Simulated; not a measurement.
# AlF2H2N: molecular dynamics, part 2 of 2

Aim: follow the molecule's vibrations and see whether its bonds hold. The start is relaxed first. Runs: 40 steps of 2 fs under a Langevin thermostat at 100 K; 250 steps of 0.5 fs under a Langevin thermostat at 200 K.

RKS r2SCANh-D4/6-31G. The steps go on from the part before.

## 5. Snapshots as a file

Positions (Å) and forces (eV/Å):

```xyz
6
time_fs=10.0 T=40 dE=0.0423
Al    0.013   -0.009    0.095    0.141    0.036   -0.925
N    -0.011   -0.018    1.848    1.279    0.288    0.669
H    -0.860    0.016    2.373   -0.429   -0.094    0.316
H     0.811    0.063    2.469   -0.851   -0.158   -0.737
F     1.439    0.129   -0.852   -0.487   -0.083    0.439
F    -1.444   -0.107   -0.793    0.347    0.010    0.238
6
time_fs=20.0 T=58 dE=0.0231
Al    0.028   -0.019    0.086   -0.208    0.097    0.147
N    -0.020   -0.022    1.864    0.139    0.099   -0.226
H    -0.894    0.013    2.376    0.227   -0.081   -0.053
H     0.787   -0.001    2.477   -0.223   -0.021   -0.133
F     1.415    0.138   -0.878   -0.007   -0.068    0.213
F    -1.433   -0.098   -0.773    0.072   -0.025    0.052
6
time_fs=30.0 T=28 dE=0.0610
Al    0.035   -0.031    0.080   -0.354    0.188    0.800
N    -0.019   -0.022    1.861   -1.340   -0.156   -0.799
H    -0.899   -0.052    2.382    0.465    0.043   -0.428
H     0.746   -0.064    2.477    1.093    0.027    0.710
F     1.385    0.144   -0.896    0.514   -0.029   -0.086
F    -1.421   -0.088   -0.756   -0.377   -0.072   -0.197
6
time_fs=40.0 T=44 dE=0.0432
Al    0.032   -0.039    0.092   -0.002    0.273   -0.623
N    -0.010   -0.032    1.836    0.210   -0.178    0.077
H    -0.881   -0.087    2.330   -0.196    0.016    0.263
H     0.782   -0.048    2.451    0.136    0.061    0.182
F     1.374    0.149   -0.921    0.172   -0.084    0.213
F    -1.426   -0.084   -0.751   -0.319   -0.089   -0.112
6
time_fs=50.0 T=46 dE=0.0561
Al    0.024   -0.037    0.084    0.077    0.231   -0.697
N     0.009   -0.054    1.833    1.881    0.175    0.467
H    -0.826   -0.109    2.358   -0.943   -0.097    0.599
H     0.829    0.029    2.454   -0.805   -0.122   -0.710
F     1.373    0.153   -0.937   -0.069   -0.100    0.360
F    -1.444   -0.081   -0.752   -0.141   -0.087   -0.020
6
time_fs=60.0 T=69 dE=0.0277
Al    0.015   -0.024    0.060   -0.277    0.062    0.618
N     0.041   -0.070    1.850   -0.153    0.111   -0.422
H    -0.801   -0.180    2.413    0.407    0.023   -0.246
H     0.863    0.087    2.417   -0.119   -0.110   -0.047
F     1.369    0.148   -0.936    0.137   -0.023    0.090
F    -1.473   -0.082   -0.748    0.005   -0.063    0.007
6
time_fs=70.0 T=78 dE=0.0387
Al   -0.004   -0.010    0.056   -0.019    0.011    0.119
N     0.081   -0.077    1.827   -1.752   -0.413   -0.105
H    -0.732   -0.294    2.433    0.880    0.296   -0.759
H     0.892    0.077    2.368    0.912    0.129    0.529
F     1.376    0.139   -0.925   -0.162    0.005    0.155
F    -1.500   -0.084   -0.744    0.142   -0.028    0.060
6
time_fs=80.0 T=87 dE=0.0237
Al   -0.025    0.008    0.053    0.270   -0.014   -0.687
N     0.118   -0.078    1.790   -0.117   -0.215    0.331
H    -0.628   -0.353    2.410    0.009    0.143    0.061
H     0.989    0.043    2.275    0.128    0.028    0.174
F     1.379    0.129   -0.908   -0.336    0.049    0.133
F    -1.520   -0.086   -0.736    0.046    0.009   -0.011
```

Reading of run 1. Against a set 100 K the second half averages 64 K, going from 44 to 87 K over that half; 7 meV/atom has gone into potential energy, and a thermostat that acts over some 1000 fs has not made it up in 80 fs. A step of 2 fs is long for atoms as light as 1 u, and this run prints no conserved energy by which to check it. The bonding pattern survives the run.

## 6. Run 2

250 steps of 0.5 fs under a Langevin thermostat at 200 K, from the relaxed start.

input.yaml reads:

```yaml
crystal:
  periodic: [false, false, false]
  atoms:
    - { symbol: Al, position_ang: [0.0, 0.0, 0.079097] }
    - { symbol: "N", position_ang: [0.0, 0.0, 1.842117] }
    - { symbol: H, position_ang: [-0.831188, -0.06905, 2.409435] }
    - { symbol: H, position_ang: [0.831188, 0.06905, 2.409435] }
    - { symbol: F, position_ang: [1.438427, 0.11491, -0.805042] }
    - { symbol: F, position_ang: [-1.438427, -0.11491, -0.805042] }
basis:
  gaussian: { orbitals: "6-31G" }
hamiltonian:
  xc: r2scanh
  dispersion: d4
md:
  timestep: 0.5
  n_steps: 250
  ensemble: nvt_langevin
  temperature: 200.0
  initial_velocities: maxwell_boltzmann
  seed: 358303
  friction: 0.005
```

Started as:

```sh
$ dft run input.yaml --threads 1 --pin off --max-ram 2048MiB --backend cpu --events-out ev --progress --plain --runs-dir out
```

The log of the run, shortened:

```text
Warning: RAYON_NUM_THREADS=1 ignored (pool sized by the plan → 1); use --threads N
[...]
Functional definition: r2SCANh
[...]
545 factors; integrals over basis functions are off by at most 1.6e-4 eV
[...]
mean field -13551.29633420 eV, -498.0009548831 hartree, gradient 1.1e-6 eV, S^2 0.000000; 0 other end points of the search recorded, 0 dependent functions left out
[...]
reference -13551.29634827 eV, -498.0009554002 hartree; 20, 20 occupied and 24, 24 virtual orbitals, 545 factors
md step     0: t =     0.00 fs  T =   166.7 K  F+E_penalty+E_count = -13551.31718994 eV  E_kin = 0.129260 eV  (25 SCF iters)
[...]
md step    30: t =    15.00 fs  T =    90.7 K  F+E_penalty+E_count = -13551.25099684 eV  E_kin = 0.070305 eV  (22 SCF iters)
[...]
md step    60: t =    30.00 fs  T =   101.4 K  F+E_penalty+E_count = -13551.22967607 eV  E_kin = 0.078604 eV  (20 SCF iters)
[...]
md step    90: t =    45.00 fs  T =   154.7 K  F+E_penalty+E_count = -13551.25970323 eV  E_kin = 0.119944 eV  (22 SCF iters)
[...]
md step   120: t =    60.00 fs  T =   116.0 K  F+E_penalty+E_count = -13551.25615281 eV  E_kin = 0.089944 eV  (22 SCF iters)
md step   121: t =    60.50 fs  T =    99.2 K  F+E_penalty+E_count = -13551.25246330 eV  E_kin = 0.076955 eV  (22 SCF iters)
md step   122: t =    61.00 fs  T =    88.8 K  F+E_penalty+E_count = -13551.24774209 eV  E_kin = 0.068898 eV  (23 SCF iters)
```

## 7. The log goes on: dynamics from the start

The log, continued, shortened:

```text
md step   123: t =    61.50 fs  T =    84.2 K  F+E_penalty+E_count = -13551.24467499 eV  E_kin = 0.065303 eV  (20 SCF iters)
[...]
md step   155: t =    77.50 fs  T =    91.7 K  F+E_penalty+E_count = -13551.27374082 eV  E_kin = 0.071116 eV  (22 SCF iters)
[...]
md step   187: t =    93.50 fs  T =   115.2 K  F+E_penalty+E_count = -13551.26661312 eV  E_kin = 0.089329 eV  (22 SCF iters)
[...]
md step   219: t =   109.50 fs  T =   102.0 K  F+E_penalty+E_count = -13551.22697701 eV  E_kin = 0.079124 eV  (20 SCF iters)
[...]
md step   249: t =   124.50 fs  T =   158.8 K  F+E_penalty+E_count = -13551.25049408 eV  E_kin = 0.123163 eV  (22 SCF iters)
[...]
md step   250: t =   125.00 fs  T =   140.5 K  F+E_penalty+E_count = -13551.24570376 eV  E_kin = 0.108970 eV  (23 SCF iters)
Total energy: -13551.24571772 eV, -497.9990947620 hartree
Atom 0 at    -0.062621    -0.138030     0.101446 Å, force     0.665669     0.038305     0.812139 eV/Å
Atom 1 at     0.182817    -0.477944     1.837597 Å, force    -0.359381     0.331585    -0.036596 eV/Å
Atom 2 at    -0.535744    -0.812048     2.462498 Å, force    -0.182298    -0.133285    -0.156926 eV/Å
Atom 3 at     0.967542    -0.173800     2.397596 Å, force     0.230851    -0.116354    -0.362715 eV/Å
Atom 4 at     1.313203     0.293703    -0.795694 Å, force    -0.258435    -0.028410    -0.104702 eV/Å
Atom 5 at    -1.583389    -0.137668    -0.623893 Å, force    -0.096407    -0.091842    -0.151199 eV/Å
Dipole moment:    -0.000930    -0.111694     0.631000 e Å
```

Wall time 5.5 min (1 thread of Intel Xeon 6975P-C (Granite Rapids), shared host); peak memory 0.13 GiB.

## 8. The trajectory

The trajectory, every 13 steps (energies from step 0):

| time (fs) | T (K) | potential energy change (meV/atom) |
| --- | --- | --- |
| 0.0 | 167 | 0.0 |
| 6.5 | 148 | 6.9 |
| 13.0 | 104 | 10.7 |
| 19.5 | 123 | 8.9 |
| 26.0 | 116 | 11.6 |
| 32.5 | 124 | 11.6 |
| 39.0 | 95 | 16.7 |
| 45.5 | 169 | 7.9 |
| 52.0 | 163 | 5.8 |
| 58.5 | 103 | 11.4 |
| 65.0 | 106 | 9.4 |
| 71.5 | 132 | 5.0 |
| 78.0 | 90 | 7.9 |
| 84.5 | 53 | 14.0 |
| 91.0 | 99 | 9.1 |
| 97.5 | 121 | 7.5 |
| 104.0 | 148 | 9.3 |
| 110.5 | 110 | 13.7 |
| 117.0 | 181 | 6.6 |
| 123.5 | 175 | 9.8 |
| 125.0 | 141 | 11.9 |

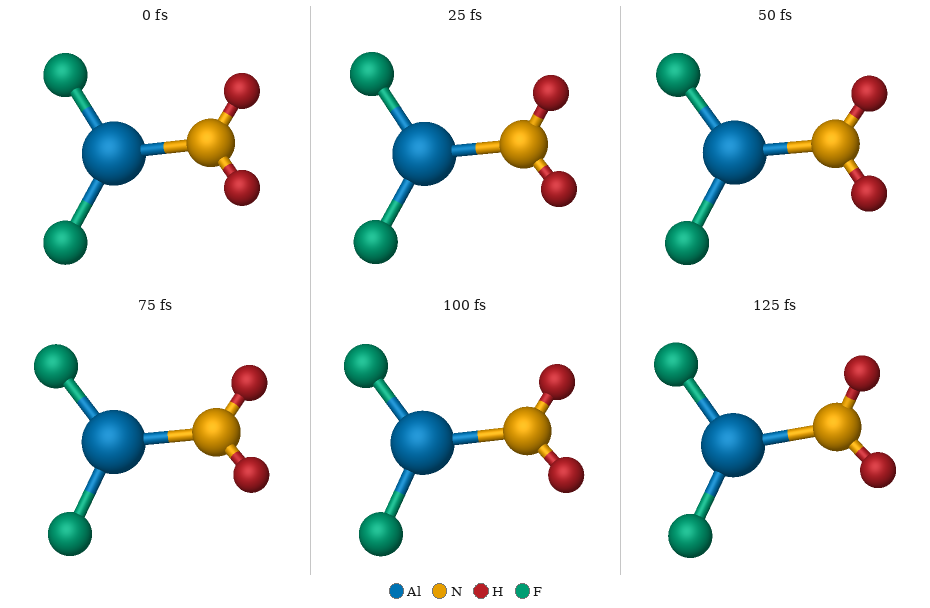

The system at six times, viewed from a chosen angle. Sticks join atoms within a bonding distance in each frame.

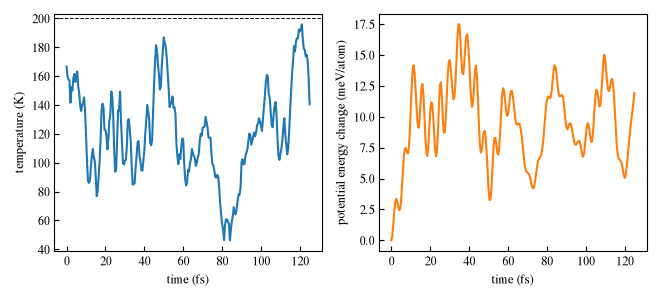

Traces against time; each panel has its own scale. The dashed line is the set temperature.

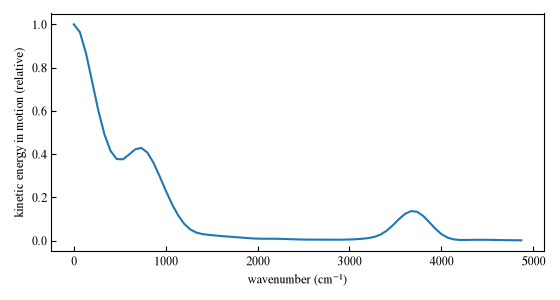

Power spectrum of the mass-weighted velocities; a run of 125 fs resolves no finer than about 530 cm⁻¹.

## 9. Positions and forces

Positions (Å) and forces (eV/Å):

```xyz
6
time_fs=15.5 T=77 dE=0.0737
Al    0.004   -0.039    0.076   -0.250    0.401   -0.151
N    -0.012   -0.036    1.833    0.666   -0.173   -1.001
H    -0.760   -0.398    2.357   -1.126   -0.252    0.849
H     0.808    0.084    2.384    0.531    0.198    0.451
F     1.418    0.203   -0.809    0.162   -0.034   -0.095
F    -1.449   -0.084   -0.791    0.017   -0.140   -0.052
6
time_fs=31.0 T=112 dE=0.0783
Al    0.005   -0.046    0.078    0.014    0.218    0.579
N     0.009   -0.139    1.858   -0.704    0.269    0.241
H    -0.839   -0.326    2.422    1.021    0.135   -0.600
H     0.771    0.231    2.420   -0.213   -0.373   -0.058
F     1.405    0.264   -0.820    0.028   -0.082    0.013
F    -1.457   -0.057   -0.762   -0.145   -0.167   -0.175
6
time_fs=47.0 T=168 dE=0.0481
Al    0.002   -0.016    0.107   -0.459    0.207   -0.988
N     0.024   -0.199    1.839   -0.499   -0.168    1.554
H    -0.821   -0.444    2.382    0.795    0.236   -0.584
H     0.802   -0.032    2.477   -0.269   -0.146   -0.455
F     1.378    0.281   -0.846   -0.135   -0.063    0.179
F    -1.495   -0.048   -0.735    0.567   -0.066    0.293
6
time_fs=62.5 T=95 dE=0.0699
Al   -0.015    0.011    0.098    0.224   -0.173    1.085
N     0.056   -0.260    1.878    0.470   -0.060   -1.599
H    -0.734   -0.546    2.405   -0.781   -0.051    0.492
H     0.907   -0.439    2.374    0.367    0.175    0.217
F     1.358    0.270   -0.852    0.050    0.051    0.022
F    -1.495   -0.062   -0.691   -0.331    0.057   -0.216
6
time_fs=78.0 T=90 dE=0.0472
Al   -0.019    0.019    0.127   -0.159   -0.277   -0.967
N     0.097   -0.354    1.821    0.502    0.165    0.749
H    -0.691   -0.343    2.442   -0.234   -0.163    0.167
H     0.961   -0.489    2.336   -0.191    0.031   -0.165
F     1.334    0.279   -0.865   -0.085    0.056    0.124
F    -1.519   -0.096   -0.666    0.165    0.188    0.092
6
time_fs=94.0 T=120 dE=0.0481
Al   -0.038   -0.006    0.104    0.280   -0.534    1.064
N     0.113   -0.417    1.829   -0.148    0.245    0.045
H    -0.685   -0.472    2.461    0.379   -0.085   -0.270
H     0.992   -0.557    2.318   -0.265    0.075   -0.141
F     1.308    0.286   -0.846    0.418    0.176   -0.326
F    -1.524   -0.113   -0.646   -0.663    0.123   -0.372
6
time_fs=109.5 T=102 dE=0.0902
Al   -0.045   -0.070    0.128   -0.480    0.214   -1.004
N     0.119   -0.421    1.826   -1.029   -0.890    0.337
H    -0.592   -0.861    2.420    0.470    0.579   -0.379
H     1.028   -0.522    2.204    0.871    0.055    0.739
F     1.320    0.289   -0.827   -0.293   -0.022    0.167
F    -1.574   -0.118   -0.635    0.461    0.064    0.140
6
time_fs=125.0 T=141 dE=0.0715
Al   -0.063   -0.138    0.101    0.666    0.038    0.812
N     0.183   -0.478    1.838   -0.359    0.332   -0.037
H    -0.536   -0.812    2.462   -0.182   -0.133   -0.157
H     0.968   -0.174    2.398    0.231   -0.116   -0.363
F     1.313    0.294   -0.796   -0.258   -0.028   -0.105
F    -1.583   -0.138   -0.624   -0.096   -0.092   -0.151
```

On run 2: Against a set 200 K the second half averages 117 K with a spread of 36 K; 9 meV/atom has gone into potential energy, and a thermostat that acts over some 200 fs has not made it up in 125 fs. The bonding pattern survives the run.

## 10. What came out

What follows sums up all 2 parts.

| quantity | value |
| --- | --- |
| relaxation of the start | 5 moves, 0.445 eV lower |
| run 1: length | 40 steps of 2 fs |
| run 1: temperature, first and last step | 83 and 87 K |
| run 1: temperature, second half | mean 64 K, from 28 to 99 K |
| run 1: potential energy, second half | +7 meV/atom from this run's first step |
| run 1: bonds formed or broken | 0 |
| run 2: length | 250 steps of 0.5 fs |
| run 2: temperature, first and last step | 167 and 141 K |
| run 2: temperature, second half | mean 117 K, from 46 to 196 K |
| run 2: potential energy, second half | +9 meV/atom from this run's first step |
| run 2: bonds formed or broken | 0 |

What this shows: Mean temperatures of the second halves: 64 K, 117 K. No bond formed or broke in any run. Averages from a run of 125 fs with 6 atoms are rough. The nuclei move classically, without zero-point motion, which matters most for hydrogen. The basis is very small, so the numbers are rough.
